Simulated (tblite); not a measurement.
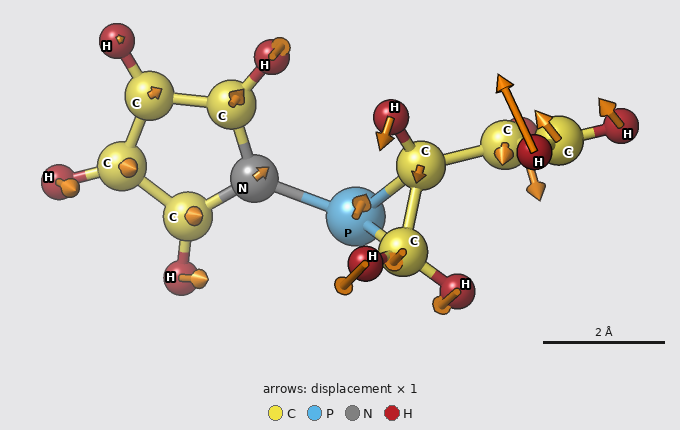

A relaxation of C₈H₁₀NP. The starting structure is drawn; orange arrows show the displacements, at their true length. The two geometries are superimposed by the best rigid fit.

Style: ball-and-stick. Shown at a tilt.

All numbers below come from GFN2-xTB geometry optimisation, gas phase (tblite). 

Which element moves most?

Hydrogen: up to 1.46 Å, against 0.79 Å for carbon.

Describe the change and its energy.

The largest move after the best rigid fit is that of an H atom, 1.46 Å. Largest moves by element: H 1.46 Å, C 0.79 Å, P 0.64 Å, N 0.33 Å. Near-neighbour distances that change, for instance: N–P 1.792 → 1.729 Å, C–C 1.352 → 1.414 Å, C–H 1.134 → 1.082 Å, C–N 1.329 → 1.370 Å. Bond angles that change, for instance: C–P–N 121.2° → 98.9°, C–P–N 112.9° → 97.9°, C–C–H 121.5° → 130.5°. Among other motions, torsion angles change about C–C by about 75°, N–P by about 45°. After 135 geometry steps the energy has fallen by 1.115 eV. The run took 1.7 s on 1 thread of AMD EPYC 7R13 Processor, on a shared host.
